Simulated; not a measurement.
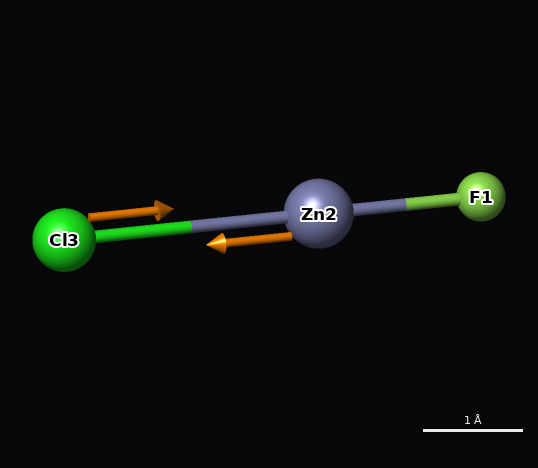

Arrows show the forces on the atoms, 0.3 Å of arrow for 1 eV/Å; forces under a tenth of the largest aren't drawn. Level of theory: PBE0-D4/def2-TZVP.

Question: Along which bond is the force strongest?

Answer: Zn2–Cl3, now 2.731 Å: the forces pull its atoms together, so a first step downhill shortens it.

List the force components in the frame of the picture (x right, y up, z towards the viewer), in eV/Å.

| atom | Fx | Fy | Fz |
| --- | --- | --- | --- |
| F1 | 0.00 | 0.00 | 0.00 |
| Zn2 | −2.87 | −0.30 | 0.95 |
| Cl3 | 2.87 | 0.30 | −0.95 |

Run time: the run behind this (3 atoms in its input) took 5 s of wall time on 2 threads (processor not recorded). The program was a development build.
